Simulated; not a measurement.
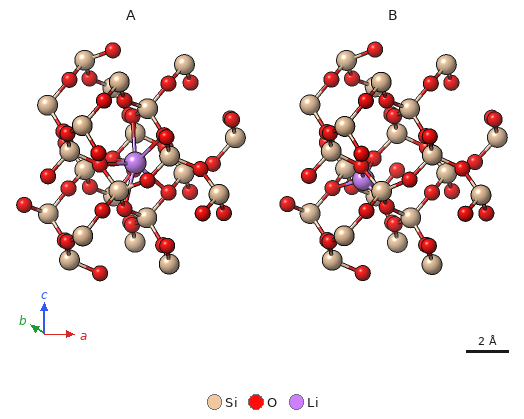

Two geometries of a defect cell of composition Si$_{54}$O$_{108}$Li, drawn at one scale. One is the start of a relaxation, the other its converged end. A ball-and-stick model of the atoms within 5.8 Å of the atom that moves most (axes of the cell of the calculation (origin shifted)), seen slightly off an axis.

These are results of DFT, PBEsol, PAW, plane waves, not measurements. Set-up: plane-wave cutoff 420 eV; k-point mesh 1 × 1 × 1; mesh shifted by (0.25, 0.25, 0.25); collinear spin; atoms relaxed in a fixed cell; force threshold 0.03 eV/Å; at most 80 steps.

Which of the two is the end point?

Answer. Structure B is the relaxed one. The largest move is that of the Li atom, 1.89 Å along [−3 0 −2]. Largest moves by element: Li 1.89 Å, Si 0.15 Å, O 0.12 Å. The lattice vectors keep their values. Some distances before and after: Li–O 3.807 → 1.948 Å, Li–O 2.284 → 4.051 Å, Li–O 2.287 → 3.415 Å, Li–O 2.381 → 3.444 Å. New bonds form, among them: Li–O (3.81 → 1.95 Å). Bonds break, among them: Li–O (2.28 → 4.05 Å), Li–O (2.29 → 3.41 Å). Among the angles between lasting bonds that change: Si–O–Li 77.1° → 126.4°, Si–O–Li 135.8° → 90.5°, Si–O–Li 137.8° → 109.0°. After 17 geometry steps the energy has fallen by 3.742 eV per cell of the calculation. Largest force component: 2.9 eV/Å at the start, 0.012 eV/Å at the end. The program noted that the starting moments weren't kept. Cost: 35 s on 1 × NVIDIA GB200 with 8 threads of Arm Neoverse-V2, peak memory 2.4 GiB.
